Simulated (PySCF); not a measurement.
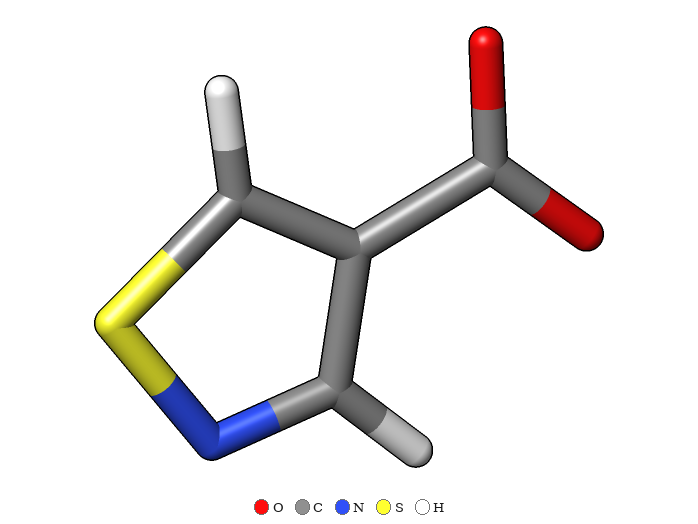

Rendered structure (stick style). Every bond is drawn as one stick, whatever its order.

State: charge −1, singlet.

Give the formula.

C₄H₂NO₂S⁻, 10 atoms: 4 carbon, 2 hydrogen, 1 nitrogen, 2 oxygen and 1 sulfur.

Give the symmetry (Schoenflies symbol).

Cs.

The parts below concern this one geometry. Atoms keep their numbers from picture to picture. Computed geometry: PBE0-D3(BJ)/def2-SVP optimisation. No frequency run is at hand to confirm it as a minimum.

## NMR shielding

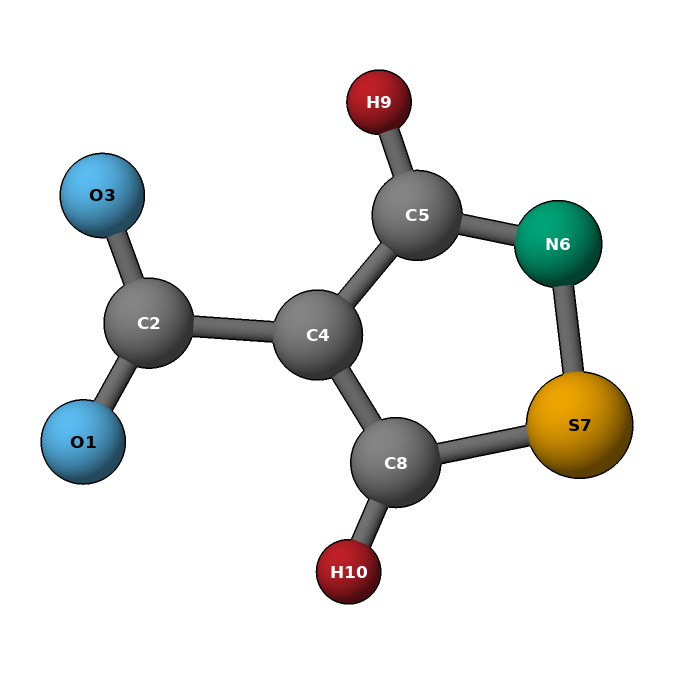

No frequency run is at hand to confirm it as a minimum. Properties computed with GIAO PBE0/pcSseg-1 NMR shielding, non-relativistic, IEF-PCM tetrahydrofuran (PySCF 2.14.0). Principal shieldings σ11 ≤ σ22 ≤ σ33, span Ω = σ33 − σ11, skew κ = 3(σiso − σ22)/Ω.

Give the shielding tensors of the N atoms.

| atom | σ11 | σ22 | σ33 | σiso | Ω | κ |
| --- | --- | --- | --- | --- | --- | --- |
| N6 | −279.8 | −123.8 | 201.1 | −67.5 | 480.9 | 0.35 |

Shieldings and span in ppm.

## Charges

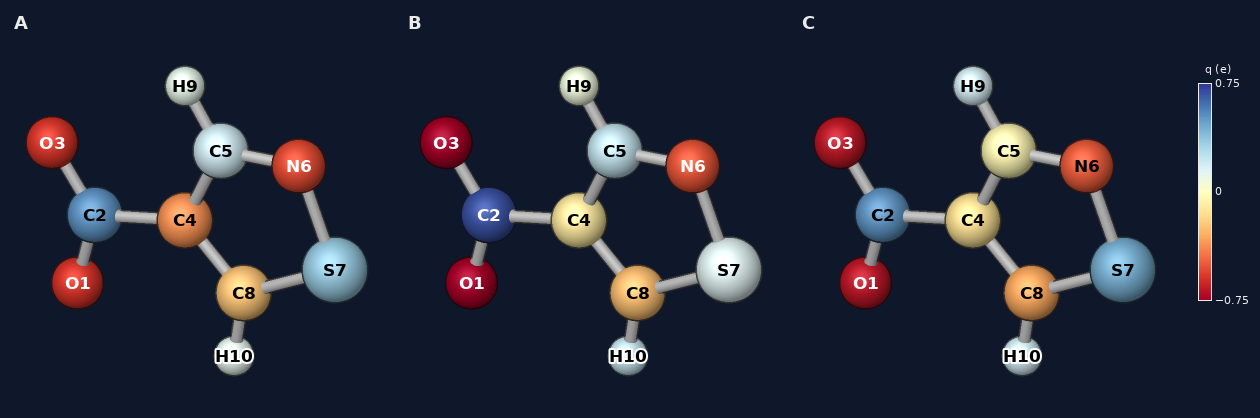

Atomic charges of one calculation by 3 schemes, on one colour scale. No frequency run is at hand to confirm it as a minimum. Level of theory: PBE0/pcSseg-1 in chloroform (IEF-PCM) (PySCF 2.14.0).

The schemes are ESP-fitted, IAO, Mulliken. Which panel shows which?

A Mulliken, B ESP-fitted, C IAO.

List the charges (e), one line for each set of equivalent atoms.

```csv
atom,Mulliken,ESP-fitted,IAO
O1,−0.59,−0.75,−0.67
C2,0.51,0.68,0.51
O3,−0.59,−0.75,−0.67
C4,−0.36,−0.10,−0.13
C5,0.19,0.23,−0.03
N6,−0.53,−0.51,−0.49
S7,0.35,0.14,0.44
C8,−0.22,−0.25,−0.31
H9,0.11,0.08,0.17
H10,0.12,0.22,0.19
```

## Electronic properties

No frequency run is at hand to confirm it as a minimum. Properties computed with PBE0/pcSseg-1 in chloroform (IEF-PCM) (PySCF 2.14.0).

Predict the main results.

- HOMO energy (Kohn–Sham orbital): −5.66 eV
- LUMO energy (Kohn–Sham orbital): −0.18 eV
- HOMO–LUMO gap: 5.48 eV

## Quadrupole coupling

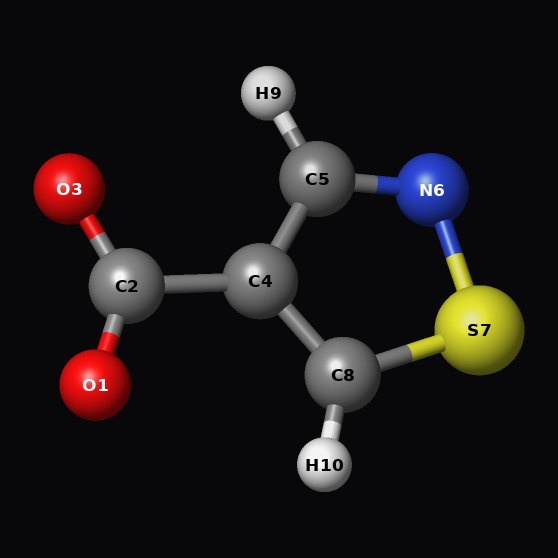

No frequency run is at hand to confirm it as a minimum. Electric field gradients from the ground-state density, PBE0/pcSseg-1 in chloroform (IEF-PCM) (PySCF 2.14.0), non-relativistic apart from any core potentials.

Give the largest field-gradient component, the quadrupole coupling constant and the asymmetry for 17O at O1 (Q = −25.6 mb), 17O at O3 (Q = −25.6 mb), 14N at N6 (Q = 20.44 mb), 33S at S7 (Q = −67.81 mb), 2H at H9 (Q = 2.86 mb), 2H at H10 (Q = 2.86 mb).

```json
{"atom": "O1", "V_zz (a.u.)": "−1.387", "e²qQ/h (MHz)": "8.34", "η": "0.42"}
{"atom": "O3", "V_zz (a.u.)": "−1.404", "e²qQ/h (MHz)": "8.45", "η": "0.39"}
{"atom": "N6", "V_zz (a.u.)": "−0.885", "e²qQ/h (MHz)": "−4.25", "η": "0.53"}
{"atom": "S7", "V_zz (a.u.)": "2.255", "e²qQ/h (MHz)": "−35.9", "η": "0.54"}
{"atom": "H9", "V_zz (a.u.)": "0.300", "e²qQ/h (MHz)": "0.201", "η": "0.01"}
{"atom": "H10", "V_zz (a.u.)": "0.310", "e²qQ/h (MHz)": "0.208", "η": "0.02"}
```

Mulliken values depend strongly on the basis set and can even reverse the polarity of a bond.

Wall times with 10 atoms in the input: PBE0/pcSseg-1 NMR shielding (2 runs), 13 to 16 s each; PBE0-D3(BJ)/def2-SVP geometry optimisation, 44 s. They ran on one thread of Arm Neoverse V1. This isn't a like-for-like benchmark. The hosts were shared with other jobs, which can slow a run.
